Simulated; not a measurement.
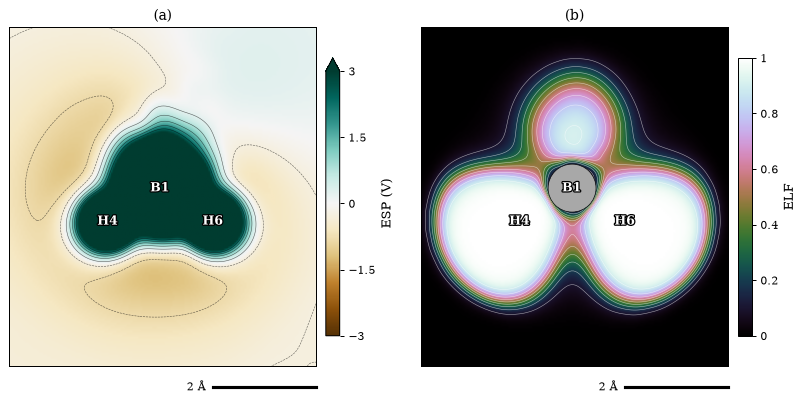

Figure. BH3···H2O. (a) electrostatic potential; (b) ELF on the plane of atoms H4, B1 and H6. Grey discs cover the atomic cores in the ELF map.

Method: RKS PBE/def2-TZVP.

```yaml
atoms:
  - { symbol: B, position_ang: [-0.4970, 0.4800, -0.2035] }
  - { symbol: O, position_ang: [0.7987, -0.6258, -0.0427] }
  - { symbol: H, position_ang: [-1.1391, -0.0238, -1.0964] }
  - { symbol: H, position_ang: [0.0868, 1.5021, -0.4827] }
  - { symbol: H, position_ang: [0.4198, -1.4802, 0.2368] }
  - { symbol: H, position_ang: [-1.0236, 0.4625, 0.8922] }
  - { symbol: H, position_ang: [1.3544, -0.3149, 0.6962] }
```

Q: Describe what can be read from this map.

A: The plane passes through B and H nuclei.
B–H (1.21 Å): the ELF climbs to about 1 towards the hydrogen, as it does in any bond to H: an ordinary covalent bond to hydrogen.
Outside the dense part of the complex the potential is most negative (−1.2 V) near H3 and H4.

Run time: the PBE/def2-TZVP relaxation behind this (7 atoms in its input) needed 9.1 s (wall time) on 2 threads of AMD EPYC 7R43 (Zen 3), with a peak memory of 0.14 GiB. The host was shared, and the program was a development build.
